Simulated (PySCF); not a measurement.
**C6H8O2: spin–spin coupling calculation**

System: C6H8O2.
Method: B3LYP/6-31G* H:pcJ-1 indirect spin-spin coupling, non-relativistic, gas phase (PySCF 2.14.0).

The geometry comes from this level: GFN2-xTB.

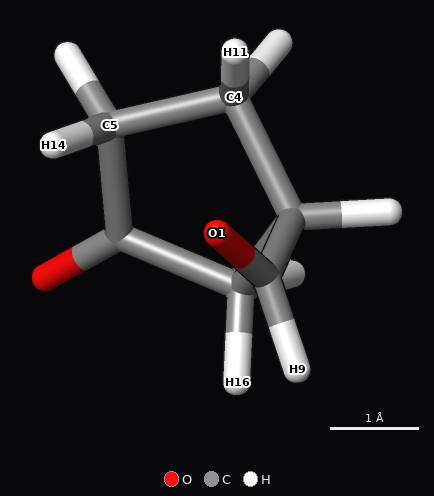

**Figure 1.** The input geometry (stick view, seen at a tilt; atoms are numbered from 1 in the order of the input).

## Input file
```
{"job": {"xc": "B3LYP", "basis": {"default": "6-31G*", "H": "pcJ-1"}, "nuclei": ["H", "F", "P", "Si", "B"], "kind": "j"}, "charge": 0, "multiplicity": 1}
O     -1.553459    -0.409713     1.966833
C     -1.700108    -0.240556     0.791397
C     -0.711781    -0.618085    -0.286181
C      0.631092    -1.061767     0.304033
C      1.366458     0.249671     0.565207
C      0.855018     1.219109    -0.474339
O      1.322742     2.291957    -0.739271
C     -0.365510     0.604843    -1.140318
H     -2.623145     0.223783     0.388786
H     -1.187152    -1.402873    -0.882756
H      0.486524    -1.640387     1.214742
H      1.176194    -1.670428    -0.417961
H      2.451553     0.167093     0.528576
H      1.098486     0.653490     1.544801
H     -0.080399     0.311235    -2.152796
H     -1.174111     1.331572    -1.222164
```

The first line tells a small driver script what to run in PySCF; the rest is the geometry in Å.

Hardware: 1 CPU thread, shared host.

Command:
```bash
OMP_NUM_THREADS=1 python <driver script> task.json out
```

## The program's output
```
coarse grid: 13648 points
cycle   1  E = -383.6986529387  dE =  1.360e+00  |g| = 1.121e+00  |ddm| = 3.700e+00
cycle   2  E = -382.6867877775  dE =  1.012e+00  |g| = 2.495e+00  |ddm| = 3.500e+00
cycle   3  E = -383.9437301632  dE = -1.257e+00  |g| = 2.396e-01  |ddm| = 2.748e+00
cycle   4  E = -383.9561277911  dE = -1.240e-02  |g| = 1.043e-01  |ddm| = 3.362e-01
cycle   5  E = -383.9586929981  dE = -2.565e-03  |g| = 1.601e-02  |ddm| = 1.076e-01
cycle   6  E = -383.9587463335  dE = -5.334e-05  |g| = 5.410e-03  |ddm| = 1.582e-02
cycle   7  E = -383.9587524607  dE = -6.127e-06  |g| = 1.759e-03  |ddm| = 6.438e-03
final grid: 132640 points
cycle   8  E = -383.8926381014  dE = -3.458e-05  |g| = 8.840e-03  |ddm| = 2.730e-02
cycle   9  E = -383.8925912558  dE =  4.685e-05  |g| = 1.751e-02  |ddm| = 2.140e-02
cycle  10  E = -383.8926550715  dE = -6.382e-05  |g| = 2.314e-03  |ddm| = 1.523e-02
cycle  11  E = -383.8926561903  dE = -1.119e-06  |g| = 1.985e-04  |ddm| = 2.118e-03
cycle  12  E = -383.8926561946  dE = -4.351e-09  |g| = 1.516e-04  |ddm| = 3.043e-04
cycle  13  E = -383.8926561988  dE = -4.133e-09  |g| = 6.010e-05  |ddm| = 1.438e-04
cycle  14  E = -383.8926561994  dE = -6.669e-10  |g| = 1.215e-05  |ddm| = 5.729e-05
```

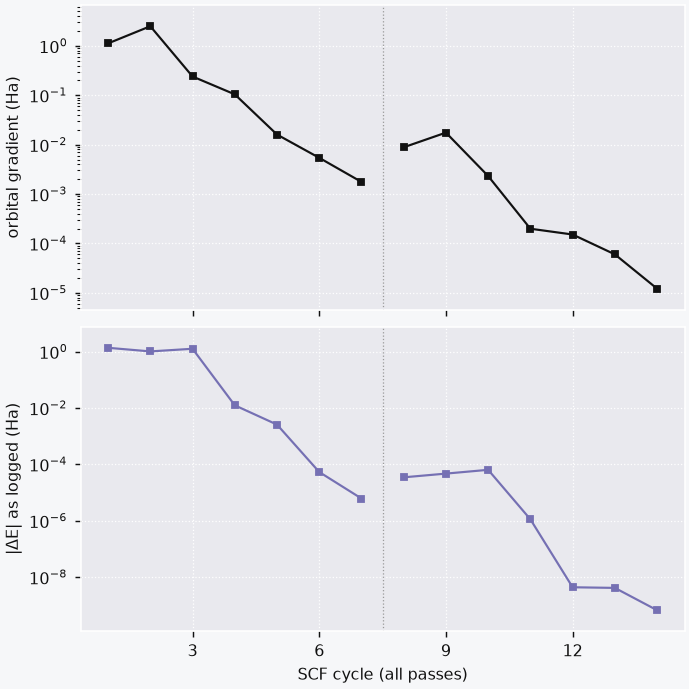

**Figure 2.** Convergence of the self-consistent field: orbital gradient and size of the energy change against the SCF cycle. The dotted line marks the change from a coarse to the final integration grid. The first 7 cycles use a coarse grid, the final grid takes over at cycle 8, and the field converges after 14 cycles in all.

```
converged SCF energy = -383.8926561994

Indirect spin-spin couplings (Hz)
  i      j    bonds     total        FC       PSO       DSO        SD
  8 H    9 H    3      0.233     0.196     0.289    -0.253         -
  8 H   10 H    4     -0.655    -0.035     1.086    -1.706         -
  8 H   11 H    4      1.214     1.705     1.254    -1.745         -
  8 H   12 H    5     -0.423     0.046     1.101    -1.569         -
  8 H   13 H    5     -0.332    -0.054     0.511    -0.789         -
  8 H   14 H    4     -0.201     0.036     0.726    -0.963         -
  8 H   15 H    4      0.565    -0.078    -1.240     1.883         -
  9 H   10 H    3      0.506     0.723     0.624    -0.842         -
  9 H   11 H    3      7.304     7.131    -0.140     0.313         -
  9 H   12 H    4      0.748     1.243     1.229    -1.723         -
  9 H   13 H    4     -1.273    -0.720     1.300    -1.854         -
  9 H   14 H    3     13.164    12.949    -0.203     0.418         -
  9 H   15 H    3      1.016     1.279     0.807    -1.070         -
 10 H   11 H    2    -13.304   -13.014     1.748    -2.038         -
 10 H   12 H    3      0.426     0.759     0.779    -1.112         -
 10 H   13 H    3     10.747    10.529    -0.290     0.509         -
 10 H   14 H    4     -0.886    -0.367     1.253    -1.771         -
 10 H   15 H    4      1.770     2.309     1.281    -1.820         -
 11 H   12 H    3      9.405     9.290    -0.087     0.202         -
 11 H   13 H    3     12.666    13.452     1.696    -2.482         -
 11 H   15 H    4     -1.001    -0.465     1.280    -1.817         -
 12 H   13 H    2    -21.152   -20.994     1.739    -1.897         -
 12 H   14 H    4      0.868     1.205     0.683    -1.021         -
 12 H   15 H    4     -1.971    -1.334     1.340    -1.977         -
 13 H   14 H    4     -2.009    -1.382     1.339    -1.966         -
 13 H   15 H    4      0.751     1.053     0.609    -0.911         -
 14 H   15 H    2    -20.404   -20.255     1.729    -1.879         -
```

## Results in brief

- outcome: converged
- total energy: −383.892656 hartree
- HOMO: −6.74 eV
- LUMO: −1.08 eV
- dipole moment: 3.00 D
- wall time: 19 s
- peak memory: 1 GiB

Hardware: one thread of Intel Xeon 6975P-C. The machine was shared with other jobs.
